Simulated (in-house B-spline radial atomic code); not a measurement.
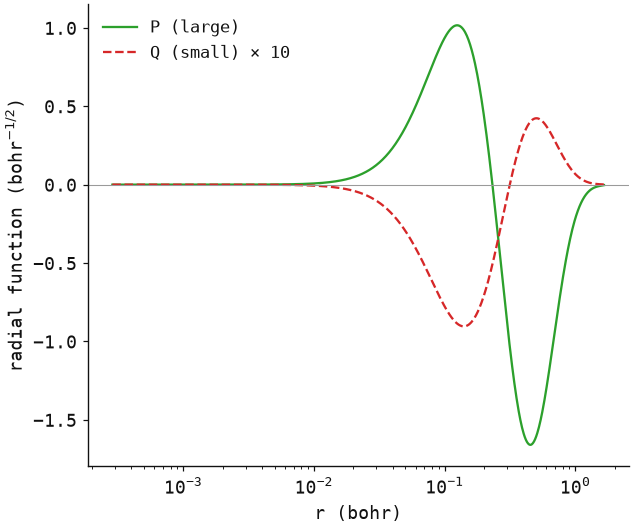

The ytterbium ion Yb²⁹⁺ in the configuration [Ar] 3d10 4s1 4p6 4d6 (open shells shared over both j by 2j + 1). Computed with an in-house B-spline radial code: Dirac-Hartree-Fock, average of configuration, Fermi nucleus, basis-set limit.

```
Z = 70
electrons = 41.0
configuration = 1s2 2s2 2p6 3s2 3p6 3d10 4s1 4p6 4d6
hamiltonian = dirac
method = hf
spin_polarised = False
nucleus = fermi
rms_radius = 5.3108
mass_number = 174
atomic_mass = 173.938867545
speed_of_light = 137.035999084
```

The plot shows the large and small radial components of one occupied spinor.

### Which spinor (n, l, j) is it?

It is 4d5/2. The spinor has κ = −3: the large component has l = 2 and 1 radial node (r = 0.232 bohr), the small one has l = 3. The small component carries 0.16 % of the norm; ⟨r⟩ = 0.476 bohr and the eigenvalue is −1115 eV. The nodes of P give n − l − 1 and its extent picks the shell; Q has as many nodes as P for κ < 0 and one more for κ > 0.

Cost: the run behind this took 0.43 s of wall time on one thread (processor not recorded).
